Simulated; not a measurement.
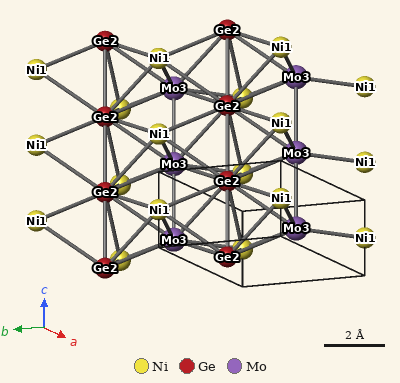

Starting structure of crystalline NiGeMo (a generated structure, set up in P-6m2) (coarse preliminary run). A ball-and-stick model of the cell of the calculation, repeated 1 × 2 × 3 with one cell outlined, seen from a free direction.

Theory: DFT PBE, scalar-relativistic, plane waves, PAW.

The input:
```yaml
crystal:
  lattice:
    - [4.2141810834, 0.0, 0.0]
    - [-2.1070905417, 3.6495878744, 0.0]
    - [0.0, 0.0, 2.8161835624]
  atoms:
    - { symbol: Ni, position: [0.0, 0.0, 0.5] }
    - { symbol: Ge, position: [0.3333333333, 0.6666666667, 0.0] }
    - { symbol: Mo, position: [0.6666666667, 0.3333333333, 0.5] }
basis:
  ecutwfc: 420
kpoints:
  mp_grid: { grid: [6, 6, 6] }
hamiltonian:
  xc: pbe
scf:
  occupations: { method: gaussian, width: 0.1 }
  lower_state_search: "off"
output:
  forces: true
  stress: true
  eigenvalues: true
relax:
  adjacent_minimum: "off"
  f_tol: 0.04
  max_steps: 70
  cell: { stress_tol: 0.4 }
```

Run as
```bash
dft run input.yaml --threads 1 --pin off --max-ram 2560MiB --backend cpu --events-out ev --progress --plain --runs-dir out
```

> Predict the outcome.

After 2 accepted moves (3 points after the start) the energy has fallen by 1.7 meV per atom. All forces vanish by symmetry, so only the cell relaxes. The pressure goes from 0.44 to −0.16 GPa. The SCF was repeated once at an unchanged geometry on a basis and grid sized afresh for the cell, which shifted the energy by less than 0.05 meV per atom at most. No atom moves by more than 0.005 Å relative to the cell. The drawn cell changes at constant volume: a = b 4.214 → 4.245 Å (+0.7 %), c 2.816 → 2.776 Å (−1.4 %). Near-neighbour distances that change, for instance: Mo3–Mo3 2.816 → 2.776 Å, Ge2–Ge2 2.816 → 2.776 Å, Ni1–Mo3 2.433 → 2.451 Å, Ni1–Ge2 2.811 → 2.816 Å. The space group stays P-6m2 (No. 187).

History of the run:

| step | E − E(0), meV/atom | pressure, GPa | volume, Å³/atom | note |
| --- | --- | --- | --- | --- |
| 0 | 0.00 | 0.44 | 14.438 |  |
| 1 | -1.36 | 0.29 | 14.421 |  |
| 2 | -1.65 | -0.16 | 14.440 |  |
| 3 | -1.65 | -0.16 | 14.440 | same geometry, new basis |

The structure at the end:

```xyz
3
Lattice="4.2446 0.0000 0.0000 -2.1223 3.6760 0.0000 0.0000 0.0000 2.7763" Properties=species:S:1:pos:R:3 pbc="T T T"
Ni   -2.1223    3.6760    1.3881
Ge    0.0000    2.4506    2.7763
Mo    2.1223    1.2253    1.3881
```

After the run, drawn alike:

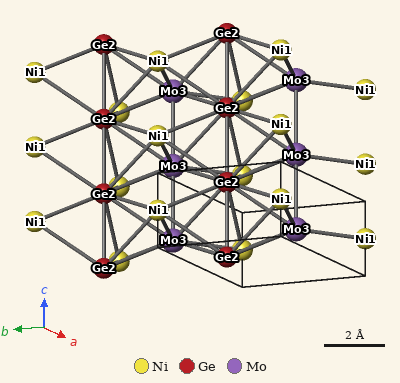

Limits of the set-up: the k-point mesh is coarse for a cell with partly filled bands.

Cost: the PBE cell relaxation behind this (3 atoms in its input) took 4.3 s on one thread of AMD EPYC 9R45 (Zen 5), with a peak memory of 0.44 GiB. The host was shared, and the program was a development build.
